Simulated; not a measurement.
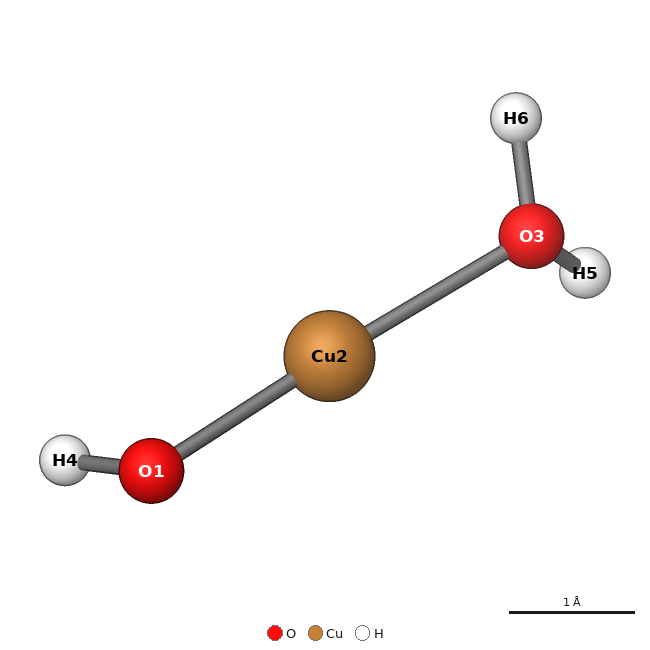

The picture comes from a calculation with the program.

The view is orthographic, and the bar gives the scale. The species has charge +1 and is a spin doublet. Geometry: the geometry of the neutral molecule. Other spin states may lie lower.

Write Cartesian coordinates in Å in the frame of the picture: x to the right, y up, z towards the viewer, origin at the mean of the atomic positions.

```xyz
6
CuH3O2
O   -1.71  -1.22   0.78
Cu  -0.27  -0.30   0.30
O    1.36   0.67  -0.11
H   -2.40  -1.14   0.13
H    1.79   0.37  -0.92
H    1.23   1.62  -0.18
```

Cost: the PBE-D4/def2-TZVPP run behind this (6 atoms in its input) took 9 s of wall time on 2 threads of AMD EPYC 7R13. The host was shared with other jobs. The program was a development build.
